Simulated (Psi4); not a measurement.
# C3H6O (allyl alcohol): B3LYP/6-31G(d) (spherical functions)

Aim: the vertical singlet–triplet gap of C3H6O (allyl alcohol) at B3LYP/6-31G* (spherical functions), from 2 runs. 

The calculation is run with Psi4 1.11.

1 further run of the same task is left out (set aside as unsound or not needed).

## 1. Starting point

The species is C3H6O (10 atoms), meant as a singlet with charge 0. SMILES: `C=CCO`. Geometry: relaxed at PBE0-D4/def2-TZVP. This is one conformer, not always the lowest.

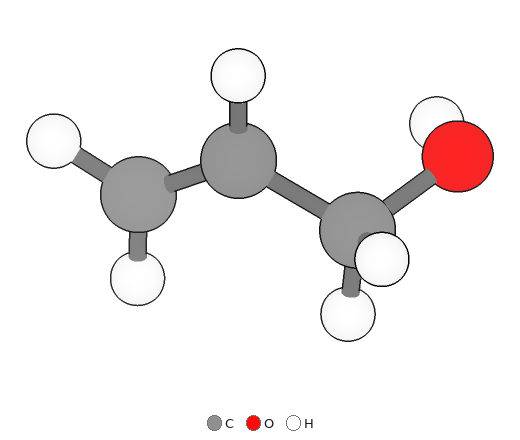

The structure, seen from a chosen angle (carbon grey, oxygen red, hydrogen white).

## 2. Energy and gradient at B3LYP/6-31G(d) (spherical functions)

The input, calc.py:

```python
import psi4

psi4.set_memory('2200 MB')
psi4.set_num_threads(1)
psi4.core.set_output_file('c3h6o.out', False)

molecule = psi4.geometry("""
0 1
C     -1.094380     0.947500     0.566230
C      0.141810     0.497060     0.404200
C      0.475240    -0.869750    -0.092820
O      1.288940    -0.832690    -1.250210
H     -1.954550     0.320230     0.350790
H     -1.295520     1.949720     0.926710
H      0.991940     1.141760     0.617410
H     -0.447940    -1.439200    -0.267630
H      1.060330    -1.413160     0.654980
H      0.834130    -0.301460    -1.909630
symmetry c1
""")

psi4.set_options({
    'basis': '6-31G*',
    'puream': True,
    'e_convergence': 1e-09,
    'd_convergence': 1e-08,
    'scf_type': 'pk',
    'dft_radial_points': 99,
    'dft_spherical_points': 590,
})

e_tot, wfn = psi4.gradient("B3LYP", return_wfn=True)
print('gradient / Eh bohr^-1')
print(e_tot.np.round(6))
print(f'energy = {wfn.energy():.10f} Eh')
for k, v in sorted(psi4.core.scalar_variables().items()):
    print(f'{k:45s} {v:18.10f}')
```

Started as:

```console
$ python calc.py
```

c3h6o.out:

```text
[...]
  Running in c1 symmetry.
[...]
  Nuclear repulsion =  117.210421653679845
[...]
  Multiplicity = 1
[...]
  Nalpha       = 16
  Nbeta        = 16
[...]
    Number of basis functions: 68
[...]
   @RKS iter   1:  -192.82963880815939   -3.23624e-01   1.08476e-02 DIIS/ADIIS
[...]
   @RKS iter  11:  -193.10665530626318   -4.14957e-12   5.78771e-09 DIIS
[...]
    Orbital Energies [Eh]
    ---------------------
    Doubly Occupied:
       1A    -19.134103     2A    -10.223929     3A    -10.183266
       4A    -10.179436     5A     -1.017940     6A     -0.784167
       7A     -0.675824     8A     -0.568033     9A     -0.514289
      10A     -0.445161    11A     -0.443282    12A     -0.425083
      13A     -0.367038    14A     -0.325639    15A     -0.279724
      16A     -0.259431
[...]
  @RKS Final Energy:  -193.10665530626318
   => Energetics <=
    Nuclear Repulsion Energy =            117.2104216536798447
    One-Electron Energy =                -493.2016971169159092
    Two-Electron Energy =                 204.8394554632472477
    DFT Exchange-Correlation Energy =     -21.9548353062743260
    Empirical Dispersion Energy =           0.0000000000000000
    VV10 Nonlocal Energy =                  0.0000000000000000
    Total Energy =                       -193.1066553062631783
[...]
 Multipole Moments:
 ------------------------------------------------------------------------------------
     Multipole            Electronic (a.u.)      Nuclear  (a.u.)        Total (a.u.)
 ------------------------------------------------------------------------------------
 L = 1.  Multiply by 2.5417464519 to convert [e a0] to [Debye]
 Dipole X            :          1.6030454           -2.1194046           -0.5163591
 Dipole Y            :         -0.5126353            0.8353505            0.3227153
 Dipole Z            :         -1.1858112            1.2249965            0.0391853
 Magnitude           :                                                    0.6101700
[...]
  -Total Gradient:
     Atom            X                  Y                   Z
    ------   -----------------  -----------------  -----------------
       1        0.006970320438    -0.003108121380    -0.001107329255
       2       -0.005761606140    -0.001856998245    -0.001092576267
       3        0.001327984607     0.002968107512    -0.001560831770
       4       -0.009839886027     0.005451027669    -0.000076136818
       5        0.002026238496     0.000366952824     0.000037158276
       6        0.001295450016    -0.001758335025    -0.000579799481
       7       -0.001563310565    -0.000729288718    -0.000200148772
       8        0.002093629555     0.001785959219    -0.000235071016
       9       -0.001145740254     0.001663312565    -0.000741744001
      10        0.004599164670    -0.004784291068     0.005553362541
[...]
```

Standard output:

```text
gradient / Eh bohr^-1
[[ 6.970e-03 -3.108e-03 -1.107e-03]
 [-5.762e-03 -1.857e-03 -1.093e-03]
 [ 1.328e-03  2.968e-03 -1.561e-03]
 [-9.840e-03  5.451e-03 -7.600e-05]
 [ 2.026e-03  3.670e-04  3.700e-05]
 [ 1.295e-03 -1.758e-03 -5.800e-04]
 [-1.563e-03 -7.290e-04 -2.000e-04]
 [ 2.094e-03  1.786e-03 -2.350e-04]
 [-1.146e-03  1.663e-03 -7.420e-04]
 [ 4.599e-03 -4.784e-03  5.553e-03]]
energy = -193.1066553063 Eh
CURRENT ENERGY                                   -193.1066553063
CURRENT REFERENCE ENERGY                         -193.1066553063
DD SOLVATION ENERGY                                 0.0000000000
DFT FUNCTIONAL TOTAL ENERGY                      -193.1066553063
DFT TOTAL ENERGY                                 -193.1066553063
DFT VV10 ENERGY                                     0.0000000000
DFT XC ENERGY                                     -21.9548353063
GRID ELECTRONS ALPHA                               15.9999989627
GRID ELECTRONS BETA                                15.9999989627
GRID ELECTRONS TOTAL                               31.9999979255
NUCLEAR REPULSION ENERGY                          117.2104216537
ONE-ELECTRON ENERGY                              -493.2016971169
PCM POLARIZATION ENERGY                             0.0000000000
PE ENERGY                                           0.0000000000
SCF ITERATION ENERGY                             -193.1066553063
SCF ITERATIONS                                     11.0000000000
SCF TOTAL ENERGY                                 -193.1066553063
TWO-ELECTRON ENERGY                               204.8394554632
XC GRID RADIAL POINTS                              99.0000000000
XC GRID SPHERICAL POINTS                          590.0000000000
XC GRID TOTAL POINTS                           549066.0000000000
```

Wall time 18 s (1 thread of AMD EPYC 7B13 (Zen 3), shared host); peak memory 1.2 GiB.

## 3. The triplet, same level

The input, input.inp:

```
memory 2200 mb

molecule geom {
  0 3
  C     -1.094380     0.947500     0.566230
  C      0.141810     0.497060     0.404200
  C      0.475240    -0.869750    -0.092820
  O      1.288940    -0.832690    -1.250210
  H     -1.954550     0.320230     0.350790
  H     -1.295520     1.949720     0.926710
  H      0.991940     1.141760     0.617410
  H     -0.447940    -1.439200    -0.267630
  H      1.060330    -1.413160     0.654980
  H      0.834130    -0.301460    -1.909630
  units angstrom
  symmetry c1
}

set reference uks
set puream true
set e_convergence 1e-09
set d_convergence 1e-08
set scf_type pk
set dft_radial_points 99
set dft_spherical_points 590
set maxiter 100

E, wfn = gradient('b3lyp/6-31G*', return_wfn=True)
oeprop(wfn, 'QUADRUPOLE', 'MULLIKEN_CHARGES', 'WIBERG_LOWDIN_INDICES', title='B3LYP')
```

Started as:

```console
$ psi4 -i input.inp -o input.out -n 1
```

input.out (excerpt; [...] marks lines left out):

```text
[...]
  Running in c1 symmetry.
[...]
  Nuclear repulsion =  117.210421653679845
[...]
  Multiplicity = 3
[...]
  Nalpha       = 17
  Nbeta        = 15
[...]
    Number of basis functions: 68
[...]
   @UKS iter   1:  -192.55094075507631   -4.49256e-02   1.14243e-02 ADIIS/DIIS
[...]
   @UKS iter  15:  -192.94040081688621   -6.87805e-12   9.54745e-09 DIIS
[...]
   @S^2 Observed:                2.006633639E+00
[...]
  @UKS Final Energy:  -192.94040081688621
   => Energetics <=
    Nuclear Repulsion Energy =            117.2104216536798447
    One-Electron Energy =                -492.9630125722835601
    Two-Electron Energy =                 204.8095443811282621
    DFT Exchange-Correlation Energy =     -21.9973542794107928
    Empirical Dispersion Energy =           0.0000000000000000
    VV10 Nonlocal Energy =                  0.0000000000000000
    Total Energy =                       -192.9404008168862106
[...]
  -Total Gradient:
     Atom            X                  Y                   Z
    ------   -----------------  -----------------  -----------------
       1        0.190217343130    -0.069469456698    -0.026738916938
       2       -0.189365910481     0.069557989635     0.027744209057
       3        0.006519993256    -0.010599264234    -0.012293259371
       4       -0.014580681587     0.009340329556     0.004571132575
       5        0.002168740044    -0.002395436297    -0.000006679422
       6        0.003134303572     0.000450833584    -0.000850783903
       7       -0.001523944928     0.001446959562     0.001738149091
       8        0.002321916948     0.002692464741     0.000393138855
       9       -0.003258385337     0.005393902303    -0.000151747854
      10        0.004368875461    -0.006420045938     0.005591790639
[...]
 Multipole Moments:
[...]
  Mulliken Charges: (a.u.)
   Center  Symbol    Alpha    Beta     Spin     Total
       1     C     3.71483  2.61250  1.10233 -0.32733
       2     C     3.54955  2.55832  0.99122 -0.10787
       3     C     2.99846  3.05313 -0.05468 -0.05159
       4     O     4.33610  4.27005  0.06605 -0.60614
       5     H     0.40062  0.45570 -0.05507  0.14368
       6     H     0.39756  0.45370 -0.05614  0.14875
       7     H     0.40447  0.45476 -0.05029  0.14077
       8     H     0.44248  0.43767  0.00481  0.11985
       9     H     0.44142  0.40426  0.03716  0.15432
      10     H     0.31451  0.29992  0.01459  0.38557
[...]
```

Wall time 36 s (1 thread of AMD EPYC 7B13 (Zen 3), shared host); peak memory 1.2 GiB.

## 4. Summary of results

At B3LYP/6-31G* (spherical functions):

| quantity | value |
| --- | --- |
| singlet: total energy | -193.10666 Eh |
| singlet: dipole moment | 1.55 D |
| singlet: HOMO energy | -7.06 eV |
| singlet: LUMO energy | 0.25 eV |
| singlet: HOMO–LUMO gap | 7.31 eV |
| singlet: largest force on an atom | 0.578 eV/Å |
| triplet: total energy | -192.94040 Eh |
| triplet: dipole moment | 1.52 D |
| triplet: HOMO energy (highest over α and β) | -2.76 eV |
| triplet: ⟨S²⟩ | 2.007 |
| triplet: largest force on an atom | 10.504 eV/Å |
| vertical energy of the triplet above the singlet | 4.524 eV |

What this shows: At this shape the triplet lies 4.52 eV (104 kcal/mol) above the singlet. The largest force (singlet) is 0.58 eV/Å: the shape isn't a stationary point for this species at this level. Mulliken charges (triplet) run from -0.61 on O4 to +0.39 on H10; they depend strongly on the basis.
